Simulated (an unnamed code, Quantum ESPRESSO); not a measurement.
## NdAl (Pm-3m): phonons and their coupling to the electrons

How strong is the electron-phonon coupling in NdAl (Pm-3m)?

Calculated with Quantum ESPRESSO 7.5; DFT PBEsol, scalar-relativistic, plane waves, PseudoDojo norm-conserving, 4f in core pseudopotentials.

### Step 1. Starting point

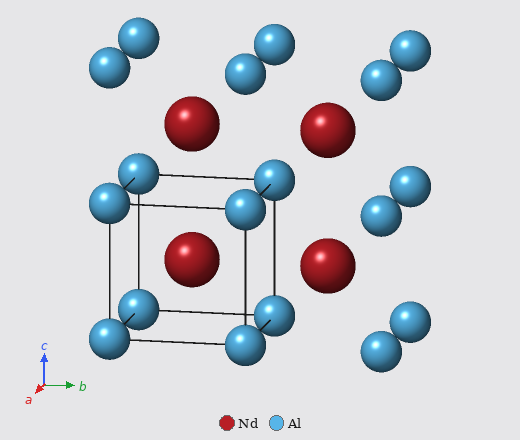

The cell as given, slightly off an axis (neodymium red, aluminium blue). 1×2×2 cells are drawn. Some periodic images of atoms are drawn too.

### Step 2. A probe with smearing

A cheap run with smearing and empty bands tells whether the crystal has a gap, which decides between fixed occupations and smearing later on.

Input file probe.in:

```
&control
   calculation = 'scf'
   prefix = 'x'
   outdir = './tmp'
   pseudo_dir = './pseudo'
   tprnfor = .true.
   tstress = .true.
   verbosity = 'high'
/
&system
   ibrav = 1
   celldm(1) = 7.04867844
   nat = 2
   ntyp = 2
   ecutwfc = 44.0
   input_dft = 'pbesol'
   occupations = 'smearing'
   smearing = 'gaussian'
   degauss = 0.01
/
&electrons
   conv_thr = 1.0d-07
   mixing_beta = 0.7
   electron_maxstep = 100
/
ATOMIC_SPECIES
 Nd    144.2420  Nd.upf
 Al     26.9815  Al.upf
ATOMIC_POSITIONS crystal
 Nd     0.500000000   0.500000000   0.500000000
 Al     0.000000000   0.000000000   0.000000000
K_POINTS automatic
 6 6 6 0 0 0
```

Started as:

```sh
$ OMP_NUM_THREADS=1 mpirun -n 4 pw.x -nk 4 -in probe.in > probe.out
```

Output:

```text
[banners, grids, parts of the stress and lines that vanish by symmetry left out]
Program PWSCF v.7.5
     IMPORTANT: XC functional enforced from input :
     Exchange-correlation= PBESOL
                           (   1   4  10   8   0   0   0)
[...]
kinetic-energy cutoff     =      44.0000  Ry
     charge density cutoff     =     176.0000  Ry
     scf convergence threshold =      1.0E-07
[...]
Exchange-correlation= PBESOL
                           (   1   4  10   8   0   0   0)
[...]
48 Sym. Ops., with inversion, found
[...]
(     0          1          0      )
                  (     0          0          1      )
[...]
(  0.0000000  1.0000000  0.0000000 )
                  (  0.0000000  0.0000000  1.0000000 )
[...]
(     0         -1          0      )
[...]
(  0.0000000 -1.0000000  0.0000000 )
[...]
(     0          0          1      )
                  (     1          0          0      )
[...]
( -1.0000000  0.0000000  0.0000000 )
                  (  0.0000000  1.0000000  0.0000000 )
[...]
number of k points=    20  Gaussian smearing, width (Ry)=  0.0100
[...]
End of self-consistent calculation
[...]
the Fermi energy is     9.5311 ev
!    total energy              =     -80.97721034 Ry
[...]
convergence has been achieved in   5 iterations
[...]
atom    1 type  1   force =     0.00000000    0.00000000    0.00000000
     atom    2 type  2   force =     0.00000000    0.00000000    0.00000000
[...]
Total force =     0.000000     Total SCF correction =     0.000000
[...]
total   stress  (Ry/bohr**3)                   (kbar)     P=      -25.20
[...]
XML data file, charge density, pseudopotentials, collected wavefunctions

   JOB DONE.
```

Elapsed: 1.6 s, on 4 MPI ranks of Arm Neoverse V2, shared host.

This step gave:

```
volume per atom   : 25.95 Å³
pressure          : -2.52 GPa
gap on the k-mesh : 0 eV
```

No gap opens on this mesh, so smearing is kept; the start stands at -2.5 GPa.

### Step 3. Relaxing the cell and atoms

Frequencies change by per cents with a per cent of volume, so the structure is first brought to rest at this level of theory.

Input file relax.in:

```
&control
   calculation = 'vc-relax'
   prefix = 'x'
   outdir = './tmp'
   pseudo_dir = './pseudo'
   tprnfor = .true.
   tstress = .true.
   forc_conv_thr = 2.0d-05
   etot_conv_thr = 1.0d-07
   nstep = 40
/
&system
   ibrav = 1
   celldm(1) = 7.04867844
   nat = 2
   ntyp = 2
   ecutwfc = 44.0
   input_dft = 'pbesol'
   occupations = 'smearing'
   smearing = 'gaussian'
   degauss = 0.02
/
&electrons
   conv_thr = 1.0d-11
   mixing_beta = 0.7
   electron_maxstep = 100
/
&ions
/
&cell
   press_conv_thr = 0.2
/
ATOMIC_SPECIES
 Nd    144.2420  Nd.upf
 Al     26.9815  Al.upf
ATOMIC_POSITIONS crystal
 Nd     0.500000000   0.500000000   0.500000000
 Al     0.000000000   0.000000000   0.000000000
K_POINTS automatic
 8 8 8 0 0 0
```

Started as:

```sh
$ OMP_NUM_THREADS=1 mpirun -n 4 pw.x -nk 4 -in relax.in > relax.out
```

Output:

```text
[banners, grids, parts of the stress and lines that vanish by symmetry left out]
[banner, memory and clock lines left out]
Program PWSCF v.7.5

[...]
Exchange-correlation= PBESOL
                           (   1   4  10   8   0   0   0)
[...]
kinetic-energy cutoff     =      44.0000  Ry
     charge density cutoff     =     176.0000  Ry
     scf convergence threshold =      1.0E-11
[...]
energy convergence thresh.=      1.0E-07
     force convergence thresh. =      2.0E-05
     press convergence thresh. =      2.0E-01
     Exchange-correlation= PBESOL
                           (   1   4  10   8   0   0   0)
[...]
48 Sym. Ops., with inversion, found
[...]
number of k points=    35  Gaussian smearing, width (Ry)=  0.0200
[...]
End of self-consistent calculation
[...]
the Fermi energy is     9.4824 ev
!    total energy              =     -80.97828321 Ry
[...]
convergence has been achieved in   8 iterations
[...]
atom    1 type  1   force =     0.00000000    0.00000000    0.00000000
     atom    2 type  2   force =     0.00000000    0.00000000    0.00000000
     Total force =     0.000000     Total SCF correction =     0.000000
[...]
total   stress  (Ry/bohr**3)                   (kbar)     P=      -24.61
[...]
number of bfgs steps    =   0
[...]
CELL_PARAMETERS (alat=  7.04867844)
[...]
ATOMIC_POSITIONS (crystal)
Nd               0.5000000000        0.5000000000        0.5000000000
Al               0.0000000000        0.0000000000        0.0000000000
[...]
New effective cutoffs (rho, wfc):  177.08   44.35
[...]
End of self-consistent calculation
[...]
the Fermi energy is     9.6283 ev
!    total energy              =     -80.97891716 Ry
[...]
convergence has been achieved in   6 iterations
[...]
atom    1 type  1   force =     0.00000000    0.00000000    0.00000000
     atom    2 type  2   force =     0.00000000    0.00000000    0.00000000
     Total force =     0.000000     Total SCF correction =     0.000000
[...]
total   stress  (Ry/bohr**3)                   (kbar)     P=      -17.94
[...]
number of bfgs steps    =   1
[...]
CELL_PARAMETERS (alat=  7.04867844)
[...]
ATOMIC_POSITIONS (crystal)
Nd               0.5000000000        0.5000000000        0.5000000000
Al               0.0000000000        0.0000000000        0.0000000000
[...]
New effective cutoffs (rho, wfc):  179.34   44.91
[...]
End of self-consistent calculation
[...]
the Fermi energy is     9.8519 ev
!    total energy              =     -80.97947684 Ry
[...]
convergence has been achieved in   9 iterations
[...]
atom    1 type  1   force =     0.00000000    0.00000000    0.00000000
     atom    2 type  2   force =     0.00000000    0.00000000    0.00000000
     Total force =     0.000000     Total SCF correction =     0.000000
[...]
total   stress  (Ry/bohr**3)                   (kbar)     P=       -7.25
[...]
number of bfgs steps    =   2
[...]
CELL_PARAMETERS (alat=  7.04867844)
[...]
ATOMIC_POSITIONS (crystal)
[...]
New effective cutoffs (rho, wfc):  180.86   45.29
[...]
End of self-consistent calculation
[...]
the Fermi energy is    10.0039 ev
!    total energy              =     -80.97957868 Ry
[...]
convergence has been achieved in   9 iterations
[...]
atom    1 type  1   force =     0.00000000    0.00000000    0.00000000
     atom    2 type  2   force =     0.00000000    0.00000000    0.00000000
     Total force =     0.000000     Total SCF correction =     0.000000
[...]
total   stress  (Ry/bohr**3)                   (kbar)     P=        0.31
[...]
number of bfgs steps    =   3
[...]
CELL_PARAMETERS (alat=  7.04867844)
[...]
ATOMIC_POSITIONS (crystal)
[...]
New effective cutoffs (rho, wfc):  180.79   45.28
[...]
End of self-consistent calculation
[...]
the Fermi energy is     9.9976 ev
!    total energy              =     -80.97957887 Ry
[...]
convergence has been achieved in   6 iterations
[...]
atom    1 type  1   force =     0.00000000    0.00000000    0.00000000
     atom    2 type  2   force =     0.00000000    0.00000000    0.00000000
     Total force =     0.000000     Total SCF correction =     0.000000
[...]
total   stress  (Ry/bohr**3)                   (kbar)     P=       -0.00
[...]
number of bfgs steps    =   4
[...]
small trust_radius: resetting bfgs history
[...]
CELL_PARAMETERS (alat=  7.04867844)
[...]
ATOMIC_POSITIONS (crystal)
[...]
New effective cutoffs (rho, wfc):  180.79   45.28
[...]
End of self-consistent calculation
[...]
the Fermi energy is     9.9976 ev
!    total energy              =     -80.97957887 Ry
[...]
convergence has been achieved in   1 iterations
[...]
atom    1 type  1   force =     0.00000000    0.00000000    0.00000000
     atom    2 type  2   force =     0.00000000    0.00000000    0.00000000
     Total force =     0.000000     Total SCF correction =     0.000000
[...]
total   stress  (Ry/bohr**3)                   (kbar)     P=       -0.00
[...]
bfgs converged in   6 scf cycles and   5 bfgs steps
[...]
End of BFGS Geometry Optimization
     Final enthalpy           =     -80.9795788670 Ry
     File ./tmp/x.bfgs deleted, as requested
[...]
CELL_PARAMETERS (alat=  7.04867844)
[...]
ATOMIC_POSITIONS (crystal)
Nd               0.5000000000        0.5000000000        0.5000000000
Al               0.0000000000        0.0000000000        0.0000000000
[...]
Final scf calculation at the relaxed structure.
[...]
kinetic-energy cutoff     =      44.0000  Ry
     charge density cutoff     =     176.0000  Ry
     scf convergence threshold =      1.0E-13
[...]
press convergence thresh. =      2.0E-01
     Exchange-correlation= PBESOL
                           (   1   4  10   8   0   0   0)
[...]
48 Sym. Ops., with inversion, found
[...]
number of k points=    35  Gaussian smearing, width (Ry)=  0.0200
[...]
c_bands:  1 eigenvalues not converged
     c_bands:  1 eigenvalues not converged
[...]
End of self-consistent calculation
[...]
the Fermi energy is     9.9976 ev
!    total energy              =     -80.97956220 Ry
[...]
convergence has been achieved in   8 iterations
[...]
atom    1 type  1   force =     0.00000000    0.00000000    0.00000000
     atom    2 type  2   force =     0.00000000    0.00000000    0.00000000
     Total force =     0.000000     Total SCF correction =     0.000000
[...]
total   stress  (Ry/bohr**3)                   (kbar)     P=       -0.15
[...]
XML data file, charge density, pseudopotentials, collected wavefunctions
```

Elapsed: 12 s, on 4 MPI ranks; 48 s of CPU time.

Relaxation path:

```tsv
step	energy less that of the first step (eV)	largest force (eV/Å)	pressure (GPa)	volume (Å³)
1	0.0000	0.0000	-2.46	51.90
2	-0.0086	0.0000	-1.79	51.25
3	-0.0162	0.0000	-0.72	50.28
4	-0.0176	0.0000	0.03	49.65
5	-0.0176	0.0000	0.00	49.68
6	-0.0176	0.0000	0.00	49.68
7	-0.0174	0.0000	-0.01	49.68
```

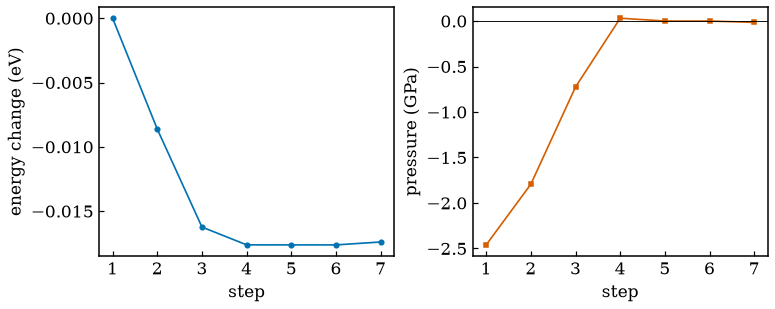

Energy and pressure along the relaxation.

```tsv
conventional cell, symmetrised	before	after	change
a (Å)	3.730	3.676	-1.4 %
b (Å)	3.730	3.676	-1.4 %
c (Å)	3.730	3.676	-1.4 %
volume (Å³/atom)	25.95	24.84	-4.3 %
```

Final coordinates:

```cif
data_structure
_symmetry_space_group_name_H-M 'P 1'
_symmetry_Int_Tables_number 1
_cell_length_a 3.6761
_cell_length_b 3.6761
_cell_length_c 3.6761
_cell_angle_alpha 90.000
_cell_angle_beta 90.000
_cell_angle_gamma 90.000
_cell_volume 49.68
loop_
_atom_site_label
_atom_site_type_symbol
_atom_site_fract_x
_atom_site_fract_y
_atom_site_fract_z
_atom_site_occupancy
Nd1 Nd 0.50000 0.50000 0.50000 1
Al2 Al 0.00000 0.00000 0.00000 1
```

The last row of the table of steps is pw.x's closing run on a basis chosen anew for the final cell, so its energy can jump.

Numbers from this step:

- volume per atom: 24.84 Å³
- pressure: -0.015 GPa

The volume changes by -4.3 % from the cell with which this run began.

### Step 4. Self-consistent run for the response

Perturbation theory inherits every error of the wavefunctions, so the threshold is set near the limit of the arithmetic. Smearing stays on, as the first look found no gap above 0.3 eV.

Input file scf.in:

```
&control
   calculation = 'scf'
   prefix = 'x'
   outdir = './tmp'
   pseudo_dir = './pseudo'
   tprnfor = .true.
   tstress = .true.
/
&system
   ibrav = 1
   celldm(1) = 6.94677352
   nat = 2
   ntyp = 2
   ecutwfc = 44.0
   input_dft = 'pbesol'
   occupations = 'smearing'
   smearing = 'gaussian'
   degauss = 0.02
/
&electrons
   conv_thr = 1.0d-12
   mixing_beta = 0.7
   electron_maxstep = 100
/
ATOMIC_SPECIES
 Nd    144.2420  Nd.upf
 Al     26.9815  Al.upf
ATOMIC_POSITIONS crystal
 Nd     0.500000000   0.500000000   0.500000000
 Al     0.000000000   0.000000000   0.000000000
K_POINTS automatic
 8 8 8 0 0 0
```

Started as:

```sh
$ OMP_NUM_THREADS=1 mpirun -n 4 pw.x -nk 4 -in scf.in > scf.out
```

Output:

```text
[banners, grids, parts of the stress and lines that vanish by symmetry left out]
[banner, memory and clock lines left out]
Program PWSCF v.7.5

[...]
Exchange-correlation= PBESOL
                           (   1   4  10   8   0   0   0)
[...]
kinetic-energy cutoff     =      44.0000  Ry
     charge density cutoff     =     176.0000  Ry
     scf convergence threshold =      1.0E-12
[...]
Exchange-correlation= PBESOL
                           (   1   4  10   8   0   0   0)
[...]
48 Sym. Ops., with inversion, found
[...]
number of k points=    35  Gaussian smearing, width (Ry)=  0.0200
[...]
End of self-consistent calculation
[...]
the Fermi energy is     9.9976 ev
!    total energy              =     -80.97956220 Ry
[...]
convergence has been achieved in   8 iterations
[...]
atom    1 type  1   force =     0.00000000    0.00000000    0.00000000
     atom    2 type  2   force =     0.00000000    0.00000000    0.00000000
     Total force =     0.000000     Total SCF correction =     0.000000
[...]
total   stress  (Ry/bohr**3)                   (kbar)     P=       -0.15
[...]
XML data file, charge density, pseudopotentials, collected wavefunctions
```

Wall time 2.7 s (4 MPI ranks).

The cell stands at -0.015 GPa, close enough for phonons.

### Step 5. Levels on a dense mesh

The coupling is a sum over pairs of states at the Fermi level and needs a much denser mesh than the density does.

scf_fit.in, as its differences from scf.in of step 4:

```diff
@@ -18,5 +18,6 @@
    degauss = 0.02
+   la2F = .true.
 /
 &electrons
-   conv_thr = 1.0d-12
+   conv_thr = 1.0d-10
    mixing_beta = 0.7
@@ -31,2 +32,2 @@
 K_POINTS automatic
- 8 8 8 0 0 0
+ 16 16 16 0 0 0
```

Started as:

```sh
$ OMP_NUM_THREADS=1 mpirun -n 4 pw.x -nk 4 -in scf_fit.in > scf_fit.out
```

Output:

```text
[banners, grids, parts of the stress and lines that vanish by symmetry left out]
[banner, memory and clock lines left out]
Program PWSCF v.7.5

[...]
Exchange-correlation= PBESOL
                           (   1   4  10   8   0   0   0)
[...]
kinetic-energy cutoff     =      44.0000  Ry
     charge density cutoff     =     176.0000  Ry
     scf convergence threshold =      1.0E-10
[...]
Exchange-correlation= PBESOL
                           (   1   4  10   8   0   0   0)
[...]
48 Sym. Ops., with inversion, found
[...]
number of k points=   165  Gaussian smearing, width (Ry)=  0.0200
[...]
c_bands:  1 eigenvalues not converged
[...]
End of self-consistent calculation
[...]
the Fermi energy is    10.0120 ev
!    total energy              =     -80.97948223 Ry
[...]
convergence has been achieved in   7 iterations
[...]
atom    1 type  1   force =     0.00000000    0.00000000    0.00000000
     atom    2 type  2   force =     0.00000000    0.00000000    0.00000000
     Total force =     0.000000     Total SCF correction =     0.000000
[...]
total   stress  (Ry/bohr**3)                   (kbar)     P=       -0.55
[...]
XML data file, charge density, pseudopotentials, collected wavefunctions
```

Wall time 8.5 s (4 MPI ranks); 34 s of CPU time.

Read from the output:

| Quantity | Value |
| --- | --- |
| pressure | -0.05500 GPa |

### Step 6. Self-consistent run for the response

The run on the dense mesh left its levels for the electron-phonon sums; ph.x needs the ground state on the coarse mesh, so pw.x runs once more in the same folder.

scf.in is that of step 4.

Started as:

```sh
$ OMP_NUM_THREADS=1 mpirun -n 4 pw.x -nk 4 -in scf.in > scf.out
```

Output:

```text
[banners, grids, parts of the stress and lines that vanish by symmetry left out]
[banner, memory and clock lines left out]
Program PWSCF v.7.5

[...]
Exchange-correlation= PBESOL
                           (   1   4  10   8   0   0   0)
[...]
kinetic-energy cutoff     =      44.0000  Ry
     charge density cutoff     =     176.0000  Ry
     scf convergence threshold =      1.0E-12
[...]
Exchange-correlation= PBESOL
                           (   1   4  10   8   0   0   0)
[...]
48 Sym. Ops., with inversion, found
[...]
number of k points=    35  Gaussian smearing, width (Ry)=  0.0200
[...]
End of self-consistent calculation
[...]
the Fermi energy is     9.9976 ev
!    total energy              =     -80.97956220 Ry
[...]
convergence has been achieved in   8 iterations
[...]
atom    1 type  1   force =     0.00000000    0.00000000    0.00000000
     atom    2 type  2   force =     0.00000000    0.00000000    0.00000000
     Total force =     0.000000     Total SCF correction =     0.000000
[...]
total   stress  (Ry/bohr**3)                   (kbar)     P=       -0.15
[...]
XML data file, charge density, pseudopotentials, collected wavefunctions
```

It took 2.7 s on 4 MPI ranks; 11 s of CPU time.

Read from the output:

```yaml
pressure: -0.015 GPa
```

(Part 1 of 4 ends here.)

[Host names and launcher messages were left out of these logs when they were recorded.]

[Logs are printed without paths, hosts, clocks, repeated set-up lines and the standing remarks that a program may print on its own settings, such as how far it seeks lower states.]

[Hosts, paths, dates, database ids (printed as entryN), source tags and the programs' standing remarks are cut or masked in the printed files.]
